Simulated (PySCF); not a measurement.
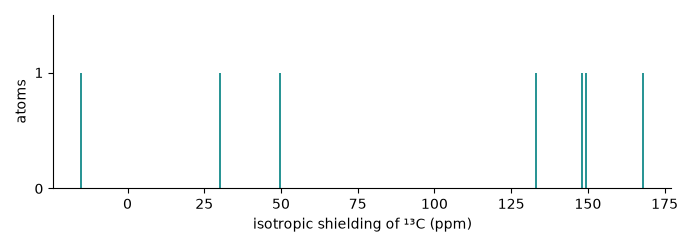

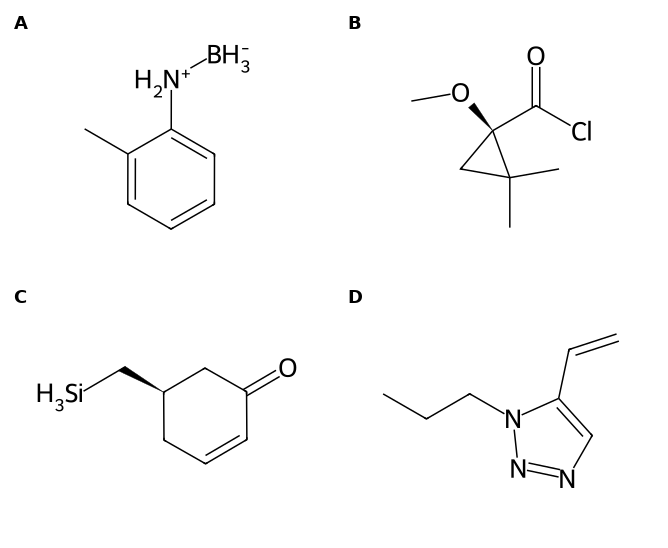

The sticks are computed shieldings of one of the molecules, for one fixed geometry (GFN2-xTB) with near-equal lines merged to their mean. Low shielding means a high chemical shift. Method: GIAO PBE0/pcSseg-1 NMR shielding, non-relativistic, gas phase (PySCF 2.14.0).

Which molecule gives this pattern?

Answer. C, `O=C1C=CC[C@@H](C[SiH3])C1`. Its 7 C atoms give lines at −15.1, 30.2, 49.8, 133.1, 148.0, 149.3, 168.1 ppm.

The geometry is semi-empirical. Around B, Si such bond lengths and angles can be off by a tenth of an ångström or more and by several degrees, and values that hang on the shape move with them.

Cost: 4 timed runs behind this (PBE0/pcSseg-1 NMR shielding; inputs of 21 atoms) took 65 to 87 s of wall time each, on one thread of Arm Neoverse N1. The hosts were shared, so the times are rough.
